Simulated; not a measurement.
**Ligand exchange: C4H8BF + C2H3FO → C3H5BF2 + C3H6O**

Species: C4H8BF `C=CCB(C)F`, singlet; C2H3FO `FC1CO1`, singlet; C3H5BF2 `C=CCB(F)F`, singlet; C3H6O `CC1CO1`, singlet. The partners trade CH3 for F: B–CH3 and C–F bonds give way to B–F and C–CH3.

Shapes, held fixed at every level: PBE0-D4/def2-TZVP. Flexible molecules stand in one conformer, not always the lowest. Programs: an electronic-structure code. The zero-point and thermal change to 298 K, harmonic and unscaled (PBE0-D4/def2-TZVP), is +3.7 kJ/mol.

| level | kind | ΔH(298 K) (kJ/mol) | less CCSD(T)/CBS estimate |
| --- | --- | --- | --- |
| HF/def2-SVP | Hartree–Fock | -178.4 | -3.8 |
| HF/def2-TZVPP | Hartree–Fock | -179.0 | -4.4 |
| PBE-D4/def2-TZVPP | GGA | -157.4 | +17.2 |
| BHLYP-D4/def2-TZVPP | global hybrid | -173.2 | +1.4 |
| r2SCAN0-D4/def2-TZVPP | global hybrid | -169.4 | +5.2 |
| B2PLYP/def2-TZVPP | double hybrid | -172.1 | +2.5 |
| CCSD/def2-SVP | coupled cluster or CI | -179.5 | -4.9 |
| CCSD(T)/CBS estimate | coupled cluster or CI | -174.6 | 0.0 |

The highest level, CCSD(T)/CBS estimate, gives ΔH(298 K) = -174.6 kJ/mol; the levels span -179.5 to -157.4. The column of differences is taken from that level and isn't an error. No measured value is set beside it here. The CBS estimate extrapolates MP2 from def2-TZVPP and def2-QZVPP and adds CCSD(T) − MP2 in the triple-zeta set, cores frozen.

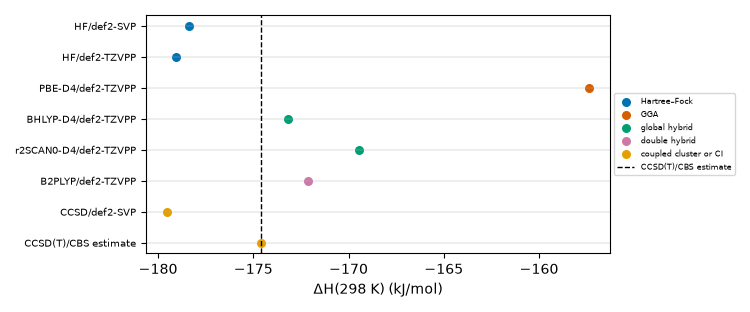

The values of the table, level by level.

Cost: 28 of the runs behind this (inputs of 7 to 14 atoms) took 1.3 s to 7.2 min of wall time each (median 5.2 s), on 2 to 4 threads of AMD EPYC 9R45 or Intel Xeon Platinum 8488C (where recorded). Among them: PBE-D4/def2-TZVPP single point (4 runs), 1.3 to 4.4 s each; PBE0-D4/def2-TZVP vibrational analysis (4 runs), 80 s to 3.2 min each. Each time covers all that its run computed. Some hosts were shared, and the program was a development build.
